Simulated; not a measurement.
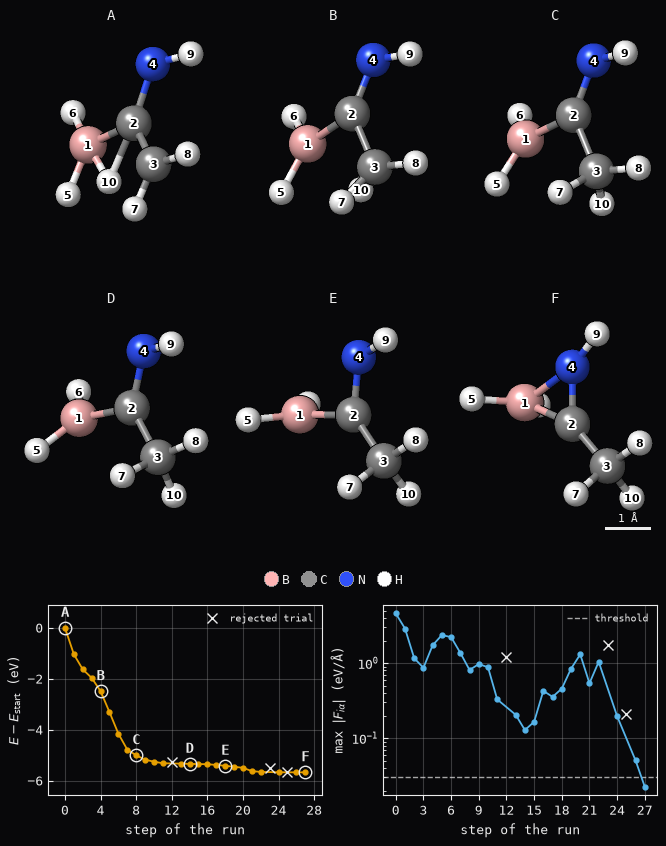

Frames of a relaxation of C₂H₆BN, marked on the history of the run. The picture is a ball-and-stick view, seen from a free direction.



Computed with RKS PBE-D4/def2-SVP.

Input file:
```yaml
crystal:
  periodic: [false, false, false]
  atoms:
    - {symbol: B, position_ang: [-1.365910, 0.452164, -0.133368]}
    - {symbol: C, position_ang: [0.075848, -0.044999, 0.074752]}
    - {symbol: C, position_ang: [0.431930, -1.191905, -0.544818]}
    - {symbol: N, position_ang: [0.938768, 0.681880, 0.874322]}
    - {symbol: H, position_ang: [-2.138499, -0.229958, -0.735366]}
    - {symbol: H, position_ang: [-1.712571, 1.522898, 0.282353]}
    - {symbol: H, position_ang: [-0.306327, -1.750255, -1.101758]}
    - {symbol: H, position_ang: [1.441302, -1.595314, -0.508134]}
    - {symbol: H, position_ang: [1.925785, 0.504580, 0.782699]}
    - {symbol: H, position_ang: [-1.041664, -0.442104, -0.779627]}
basis:
  gaussian: {orbitals: def2-SVP}
hamiltonian: {xc: pbe, dispersion: d4}
relax: {f_tol: 0.03, max_steps: 250}
```

Run as
```bash
dft run in.yaml --threads 2 --pin off --events-out ev --progress --plain --max-ram 4352MiB
```

Describe the path.

Answer. The largest moves after the best rigid fit, 1.98 Å, are those of H5 and H10. By element the largest moves are H 1.98 Å, N 0.72 Å, B 0.59 Å, C 0.49 Å. Some distances before and after: B1–H10 1.150 → 3.438 Å, B1–N4 2.526 → 1.638 Å, C2–H10 1.462 → 2.118 Å, C3–H10 1.670 → 1.110 Å. New bonds form: C3–H10 (1.67 → 1.11 Å). Bonds break: B1–H10 (1.15 → 3.44 Å). Among the angles between lasting bonds that change: B1–C2–N4 119.5° → 68.7°, B1–C2–C3 117.3° → 158.5°, C2–N4–H9 117.8° → 131.9°. Among other motions, torsion angles change about B1–C2 by about 85°. After 24 accepted moves (27 points after the start) the energy has fallen by 5.671 eV. The largest force component goes from 4.6 to 0.023 eV/Å. The line search rejected the trial steps at points 12, 23, 25 of the run, counted from 0. From step 0 to 4: H10 moves most (0.75 Å), energy −2.486 eV. From step 4 to 8: H10 moves most (0.70 Å), energy −2.516 eV. From step 8 to 14: H5 moves most (0.53 Å), energy −0.336 eV. From step 14 to 18: H5 moves most (0.72 Å), energy −0.077 eV. From step 18 to 27: H9 moves most (0.46 Å), energy −0.256 eV.

| step | E − E(0), eV | largest force component, eV/Å | note |
| --- | --- | --- | --- |
| 0 | 0.0000 | 4.5949 |  |
| 1 | -1.0409 | 2.8903 |  |
| 2 | -1.6300 | 1.1637 |  |
| 3 | -1.9638 | 0.8673 |  |
| 4 | -2.4861 | 1.7320 |  |
| 5 | -3.3069 | 2.3653 |  |
| 6 | -4.1540 | 2.2209 |  |
| 7 | -4.7793 | 1.3713 |  |
| 8 | -5.0020 | 0.8115 |  |
| 9 | -5.1715 | 0.9721 |  |
| 10 | -5.2537 | 0.8817 |  |
| 11 | -5.3130 | 0.3289 |  |
| 12 | -5.2453 | 1.2192 | rejected |
| 13 | -5.3293 | 0.2054 |  |
| 14 | -5.3377 | 0.1286 |  |
| 15 | -5.3468 | 0.1654 |  |
| 16 | -5.3504 | 0.4280 |  |
| 17 | -5.3802 | 0.3556 |  |
| 18 | -5.4144 | 0.4572 |  |
| 19 | -5.4514 | 0.8412 |  |
| 20 | -5.4929 | 1.3093 |  |
| 21 | -5.6220 | 0.5396 |  |
| 22 | -5.6534 | 1.0426 |  |
| 23 | -5.5030 | 1.7657 | rejected |
| 24 | -5.6680 | 0.1967 |  |
| 25 | -5.6677 | 0.2115 | rejected |
| 26 | -5.6706 | 0.0506 |  |
| 27 | -5.6709 | 0.0226 |  |

The run behind this (10 atoms in its input) took 44 s of wall time on 2 threads of Arm Neoverse V1. The host was shared, so the time is rough. The program was a development build.
